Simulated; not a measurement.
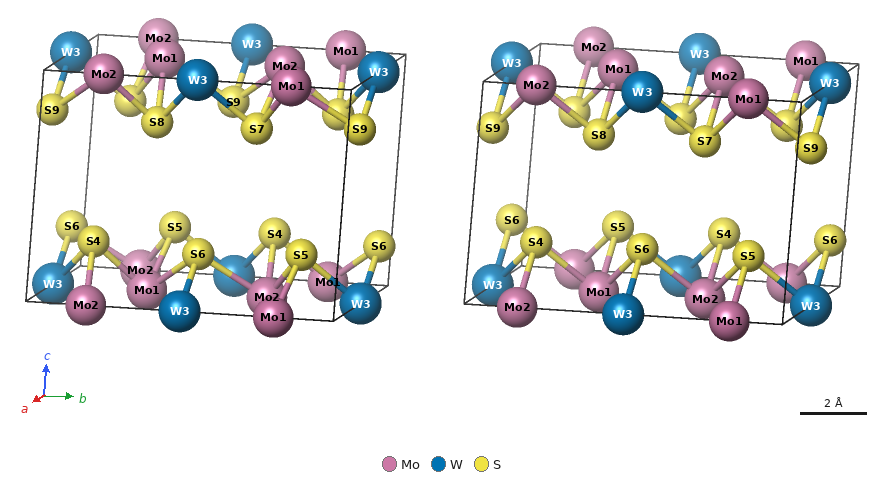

Two geometries of crystalline Mo2WS6 (a generated structure, set up in C2/m) (coarse preliminary run), drawn at one scale. One is the start of a relaxation, the other its converged end. A ball-and-stick model of the conventional cell (2 times the calculation's cell), seen slightly off an axis. Lengths and directions refer to the drawn axes.

These are results of DFT PBE, scalar-relativistic, plane waves, PAW, not measurements. Set-up: plane-wave cutoff 420 eV; k-point mesh 4 × 4 × 4; occupations gaussian; smearing width 0.1 eV; collinear spin; cell and atoms relaxed; force threshold 0.04 eV/Å; at most 70 steps.

Q: Which geometry has the lower energy?

A: The left one is the relaxed one. The energy falls by 208 meV per atom in 9 accepted moves (10 points after the start). The largest force component goes from 1.8 to 0.015 eV/Å. Pressure: −14.10 GPa at the start and 0.08 GPa at the end. At 1 point the geometry stayed and the basis and grid were re-selected for the new cell (energy shift of 0.1 meV per atom at most each time). The largest moves relative to the cell, 0.31 Å, are those of S6 and S9. S9 goes along [1 0 2]. By element the largest moves are S 0.31 Å, Mo 0.28 Å. W stays in place. Cell: a 5.869 → 5.587 Å (−4.8 %), b 10.166 → 9.821 Å (−3.4 %), c 6.821 → 7.081 Å (+3.8 %), β 106.7° → 104.8°. Volume −3.7 %. Some distances before and after: Mo1–W3 3.389 → 2.993 Å, Mo1–Mo2 3.389 → 2.994 Å, Mo1–S4 2.549 → 2.342 Å, W3–S6 2.549 → 2.367 Å. Among the angles between lasting bonds that change: S4–Mo2–S7 180.0° → 164.7°, Mo1–S6–Mo2 83.3° → 98.1°, S6–Mo2–S9 96.7° → 81.9°. The space group stays C2/m (No. 12). The program noted that the starting moments weren't kept.

Limits of the set-up: layers or molecules are held without a dispersion correction, so their spacing is unreliable.

The PBE cell relaxation behind this (9 atoms in its input) needed 85 s of wall time on 4 threads of Arm Neoverse V2, with a peak memory of 0.81 GiB. Command: `dft run input.yaml --threads 4 --pin off --max-ram 8192MiB --backend cpu --events-out ev --progress --plain --runs-dir out`. The host was shared, and the program was a development build.
